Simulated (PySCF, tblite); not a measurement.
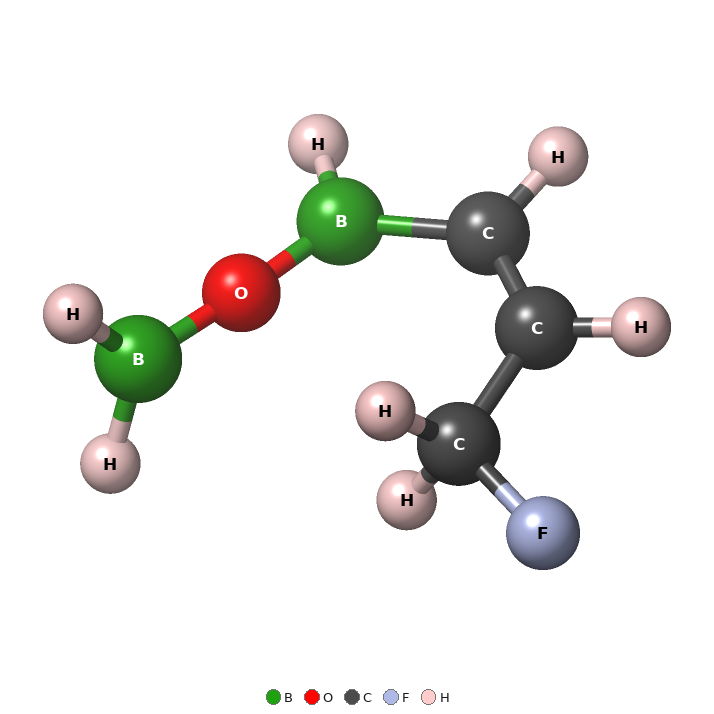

Ball-and-stick drawing of a structure. Every bond is drawn as one stick, whatever its order.

The computed structure is the end point of a GFN2-xTB optimisation. A GFN2-xTB frequency run at this geometry shows a minimum.

**Which formula does it have?**

C3H7B2FO, 14 atoms: 3 carbon, 7 hydrogen, 2 boron, 1 fluorine and 1 oxygen.

**Count the bonded pairs by element.**

4 C–H, 3 B–H, 2 B–O, 2 C–C, 1 C–B, 1 C–F.

**Name some functional groups or characteristic bonds that it holds.**

Among them: alkene, C–F bond, B–H bond.

**Give a SMILES string for it.**

BOB/C=C\CF

The parts below concern this one geometry. Atoms keep their numbers from picture to picture.

### Shape

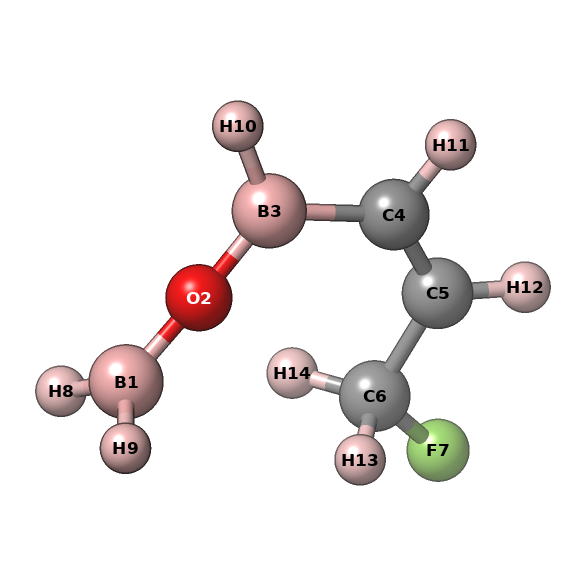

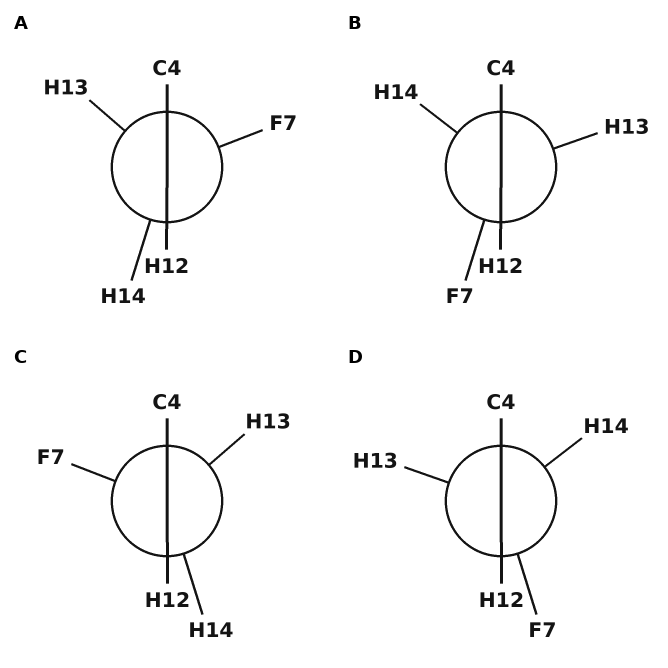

Depth is shown by fading: the farther an atom, the more it takes the colour of the background. Bonds that would overlap in a projection are set slightly apart. A GFN2-xTB frequency run at this geometry shows a minimum.

**Which Newman projection shows the view along C5–C6, with C5 in front?**

D. The torsion angle C4–C5–C6–F7 is 171°, antiperiplanar (anti).

### Excitation

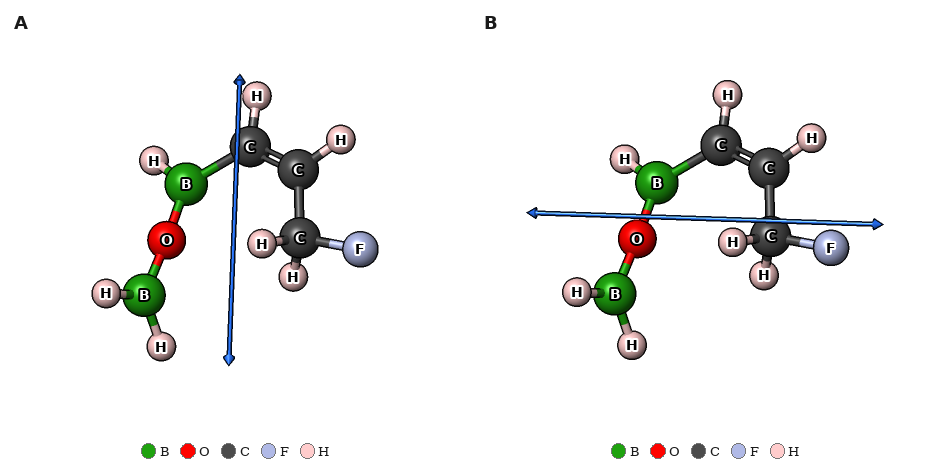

The double arrows show the directions of two transition dipoles from the ground state (lengths mean nothing). A GFN2-xTB frequency run at this geometry shows a minimum. Level of theory: TDDFT CAM-B3LYP/def2-SVPD, vertical, gas phase, core orbitals frozen in the response (PySCF 2.14.0).

**One belongs to singlet state 1 and one to singlet state 6. Which is which?**

A: state 6, 7.27 eV (171 nm), oscillator strength 0.089, mainly HOMO−2 → LUMO (weight 0.77).
B: state 1, 5.60 eV (221 nm), oscillator strength 0.018, mainly HOMO−1 → LUMO (weight 0.88).

### Spin–spin coupling

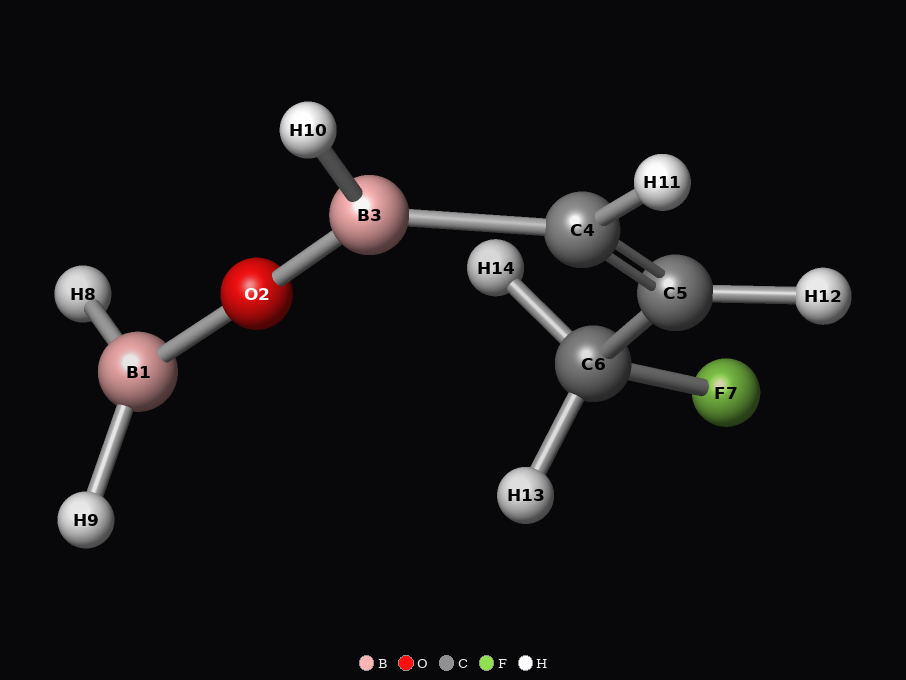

A GFN2-xTB frequency run at this geometry shows a minimum. Properties computed with B3LYP/pcJ-1 indirect spin-spin coupling, non-relativistic, gas phase (PySCF 2.14.0). Isotopes: 11B, 13C, 19F, 1H, 17O.

Give the spin–spin coupling constants of these pairs, with the number of bonds between them: O2/B3, B1/B3, F7/H14, B1/H10, B3/H8, B3/C6, B3/H12, C4/F7, F7/H12.

```
   pair  bonds apart  J (Hz)
 O2, B3            1   −32.5
 B1, B3            2     7.2
F7, H14            2    54.7
B1, H10            3     1.4
 B3, H8            3     1.5
 B3, C6            3     4.1
B3, H12            3    10.7
 C4, F7            3     7.1
F7, H12            3    26.4
```

Density functionals are unreliable for couplings to fluorine, so those rows may be far off.

### NMR shielding

The questions are on isotropic NMR shieldings of the H atoms. A GFN2-xTB frequency run at this geometry shows a minimum. Level of theory: GIAO PBE0/pcSseg-1 NMR shielding, non-relativistic, gas phase (PySCF 2.14.0).

Give the isotropic NMR shieldings of the H atoms atom by atom.

| atom | σ (ppm) |
| --- | --- |
| H8 | 26.05 |
| H9 | 26.10 |
| H10 | 26.33 |
| H11 | 25.55 |
| H12 | 24.44 |
| H13 | 25.96 |
| H14 | 25.88 |

The geometry is semi-empirical. Around B such bond lengths and angles can be off by a tenth of an ångström or more and by several degrees, and values that hang on the shape move with them.

Wall-clock times with 14 atoms in the input: PBE0/pcSseg-1 NMR shielding in PySCF, 35 s; TDDFT CAM-B3LYP/def2-SVPD in PySCF, 57 s; B3LYP/pcJ-1 indirect spin-spin coupling in PySCF, 92 s. They ran on one thread of Arm Neoverse N1. This isn't a like-for-like benchmark. The hosts were shared with other jobs, which can slow a run.
